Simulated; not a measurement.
# Stretching a chain: linear Re chain

Runs of a linear Re chain, by LDA; each point is a run of its own. Spin–orbit coupling is left out.

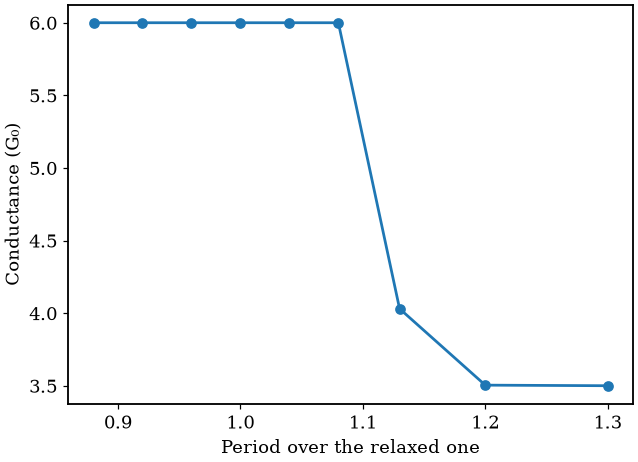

At the relaxed period the conductance is 6.00 G₀; squeezed to 0.88 of it the chain has 6.00 and drawn out to 1.30 it has 3.50. The sizes of the chain's magnetic moments add up to 0.0 μB a cell at 0.88 and 3.4 at 1.3. They change most between 1.08 and 1.13, from 0.0 to 2.6 μB, where the conductance goes from 6.00 to 4.03 G₀; runs started from other moments may change elsewhere. The atoms stay evenly spaced along the axis here, where a real chain might bend, pair up or break. The values count the open channels of a perfect chain, without contacts. Thermal smearing or an odd number of channels over both spins keeps some of them from being whole numbers.

Values given without a source come from calculations.

Wall times in the study that this comes from, which may hold more runs than are used here (SCF and transmission, LDA, spin-polarised, Re, 1 atom, cutoff 420 eV), all on 4 threads of Arm Neoverse V2, shared host:

| k-mesh | wall time |
| --- | --- |
| 1×1×42 | 21 s |
| 1×1×40 | 20 s |
| 1×1×38 | 17 s |
| 1×1×37 | 15 s |
| 1×1×35 | 15 s |
| 1×1×34 | 14 s |
| 1×1×32 | 47 s |
| 1×1×31 | 21 s |
| 1×1×28 | 12 s |
